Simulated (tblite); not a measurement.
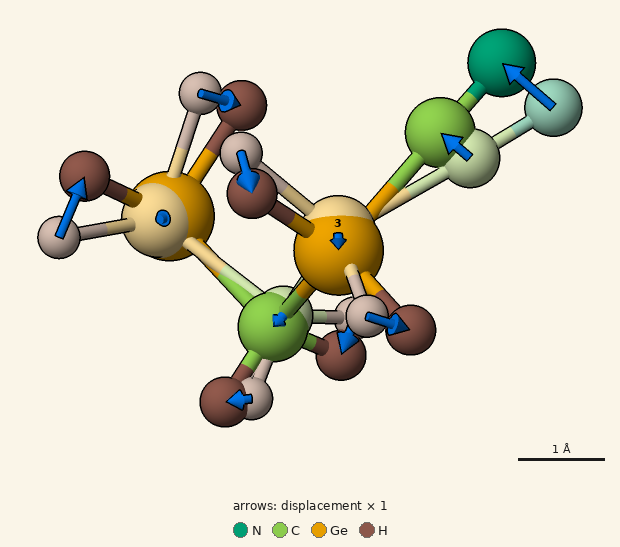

A relaxation of C$_{2}$H$_{6}$Ge$_{2}$N (multiplicity 2). The starting structure is drawn faded, the final one solid; blue arrows show the displacements, at their true length. The two geometries are superimposed by the best rigid fit.

Style: ball-and-stick. Shown at a tilt.

All numbers below come from GFN2-xTB geometry optimisation, gas phase in tblite. 

**What happened in the run?**

After 102 geometry steps the energy has fallen by 37.3 kJ/mol. The largest move after the best rigid fit is that of the N atom, 0.80 Å. Largest moves by element: N 0.80 Å, H 0.78 Å, C 0.46 Å, Ge 0.22 Å. Some distances before and after: C–Ge 1.961 → 2.018 Å, C–Ge 1.862 → 1.914 Å, Ge–H 1.545 → 1.500 Å, C–N 1.190 → 1.145 Å. Bond angles that change, for instance: H–Ge–H 109.8° → 99.9°, C–Ge–H 114.1° → 106.1°, H–C–H 114.6° → 107.7°. Among other motions, groups turn about C–Ge by about 35°.

Run time: the GFN2-xTB geometry optimisation behind this (11 atoms in its input) took 0.41 s of wall time on one thread of Arm Neoverse V2, with a peak memory of 0.18 GiB. The host was shared with other jobs, which can slow a run.
